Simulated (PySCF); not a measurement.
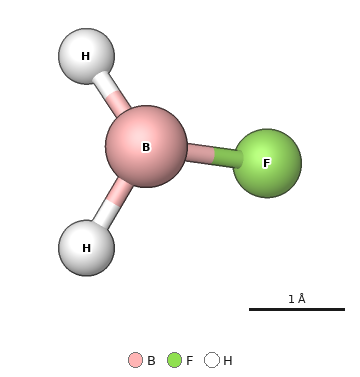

Figure 1. The input geometry (ball-and-stick view, seen at a tilt). Bond lengths as drawn: B–F 1.50 Å and B–H 1.24 Å.

**BH2F (charge −1): single-point calculation**

The run: single-point calculation of BH2F, charge −1, multiplicity 4, SMILES [BH2-]F. Method and program: NEVPT2/STO-6G, ROHF (PySCF 2.14.0).

The geometry is that of the parent species in another charge or spin state. The geometry comes from this level: GFN2-xTB.

**Log**
```
converged SCF energy = -124.117917285643
E(UMP2) = -124.142304140238  E_corr = -0.0243868545950823
E(SCS-UMP2) = -124.145646423099  E_corr = -0.027729137456886
natural occupations [2.     2.     1.9999 1.9997 1.9991 1.9921 1.9907 1.0009 1.0005 1.0004
 0.0089 0.0079]
CASSCF energy = -124.159996685774
CASCI E = -124.159996685774  E(CI) = -40.3969977603472  S^2 = 3.7500000
Sr    (-1)',   E = -0.00000000000000
Si    (+1)',   E = -0.00020116146226
Sijrs (0)  ,   E = 0.00000000000000
Sijr  (+1) ,   E = -0.00000000000000
Srsi  (-1) ,   E = -0.00000000000000
Srs   (-2) ,   E = 0.00000000000000
Sij   (+2) ,   E = -0.00016944192856
Sir   (0)' ,   E = -0.00000000000000
Nevpt2 Energy = -0.000370603390817
E = -124.1603672892 Eh
```

The run was set up as follows.

**The input (input.py)**
```python
import numpy
from pyscf import gto, scf, mp, mcscf, mrpt

mol = gto.Mole()
mol.atom = 'B -0.086340 0.304430 0.102380; F 1.031910 -0.468820 0.732960; H -1.140340 -0.333670 0.256190; H 0.194760 0.498060 -1.091520'
mol.max_memory = 1860
mol.spin = 3
mol.verbose = 3
mol.charge = -1
mol.basis = 'sto-6g'
mol.build()

mf = scf.ROHF(mol)
mf.conv_tol = 1e-10
mf.kernel()
if not mf.converged:
    mf = mf.newton().run(mf.mo_coeff, mf.mo_occ)

pt = mp.MP2(scf.addons.convert_to_uhf(mf)).run()
noons, natorbs = mcscf.addons.make_natural_orbitals(pt)
print('natural occupations', numpy.round(noons[:40], 4))
cas = mcscf.CASSCF(mf, 10, 13)
cas.fix_spin_(ss=3.75)
cas.natorb = True
cas.kernel(natorbs)
e_pt2 = mrpt.NEVPT(cas).kernel()
etot = cas.e_tot + e_pt2
print('E = %.10f Eh' % etot)
```

Command:
```bash
OMP_NUM_THREADS=1 python input.py
```

**Key numbers**

- outcome: converged
- total energy: −124.160367 hartree
- SCF energy: −124.117917 hartree
- correlation energy: −0.042450 hartree
- basis functions: 12
- ⟨S²⟩: 3.750
- hardware: 1 thread of Arm Neoverse V1, 24 GiB of memory available, shared host
- wall time: 9.3 s
- peak memory: 0.15 GiB

**Notes**

Also noted for this run: dipole of an ion depends on the origin.
